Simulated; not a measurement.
# Bridging oxygens in 61SiO₂–13Al₂O₃–13Li₂O–13Na₂O (mol %) glass

A 61SiO₂–13Al₂O₃–13Li₂O–13Na₂O (mol %) glass at 2.59 g/cm³. 101 atoms were melted at 4000 K with the pair potential of Pedone and co-workers (2006) and cooled to 300 K at 20 K/ps; the structure is a snapshot at 300 K.

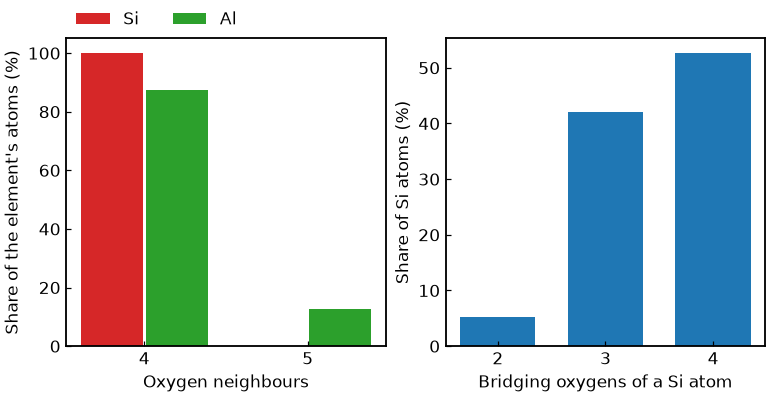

All 19 Si atoms have four oxygen neighbours. Of the 8 Al atoms 7 have four oxygen neighbours and 1 has five. Bonds to Li and Na aren't counted here. An oxygen bridges where it is bound to two or more Si or Al atoms: 48 of the 58 oxygens do, 10 hang on one such atom. On average a Si atom has 3.47 bridging oxygens. Of the 52 pairs of neighbouring units (each a Si or Al atom with its oxygens), 50 share a corner and 2 an edge. Real glass of this kind has fewer aluminium atoms without exactly four oxygens; some of these come from the fast quench.

Unless a measurement is named, the values are calculated.

Measured cost: 12 s on 4 threads of Arm Neoverse V1, shared host (SCF, PBE, Na8Li8Al8Si19O58, 101 atoms, k-mesh 1×1×1, cutoff 420 eV).
